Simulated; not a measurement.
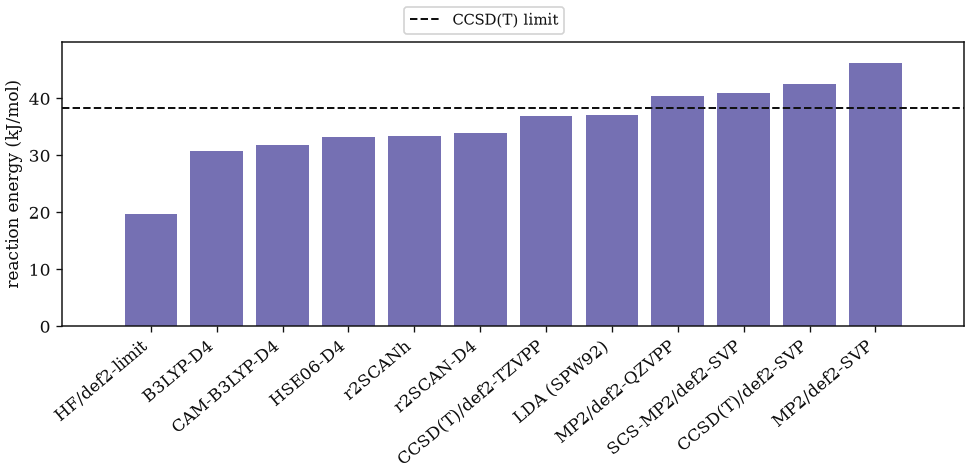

Electronic reaction energy of C₄H₆F₄ (FCC(F)(CF)CF) + CH₂F₂O (OC(F)F) → C₂H₃F₃O (FCOC(F)F) + C₃H₅F₃ (FCC(F)CF) (SMILES in brackets) at several levels (functionals in def2-TZVPP unless a basis is named), isolated molecules at PBE0-D4 triple-zeta geometries, minima by their frequencies, no zero-point or thermal terms. The line is frozen-core CCSD(T) at the basis limit (MP2 extrapolated from triple and quadruple zeta, plus CCSD(T) less MP2 in a smaller set). No dispersion term is added to r2SCANh. The distance of CCSD(T)/def2-TZVPP, MP2/def2-QZVPP, SCS-MP2/def2-SVP, CCSD(T)/def2-SVP and MP2/def2-SVP to the limit includes basis error.

What range do the values span, the line included?

Answer. From 19.8 kJ/mol (HF/def2-limit) to 46.2 kJ/mol (MP2/def2-SVP).

Give the values.

Answer.
```
             level  kJ/mol  less CCSD(T) limit
     HF/def2-limit    19.8               −18.6
          B3LYP-D4    30.7                −7.6
      CAM-B3LYP-D4    31.8                −6.6
          HSE06-D4    33.3                −5.1
           r2SCANh    33.3                −5.0
         r2SCAN-D4    34.0                −4.4
CCSD(T)/def2-TZVPP    36.9                −1.5
       LDA (SPW92)    37.1                −1.3
    MP2/def2-QZVPP    40.5                 2.1
  SCS-MP2/def2-SVP    41.0                 2.6
  CCSD(T)/def2-SVP    42.5                 4.1
      MP2/def2-SVP    46.2                 7.9
     CCSD(T) limit    38.4                 0.0
```

Known limits of this run: one conformer of each flexible molecule.
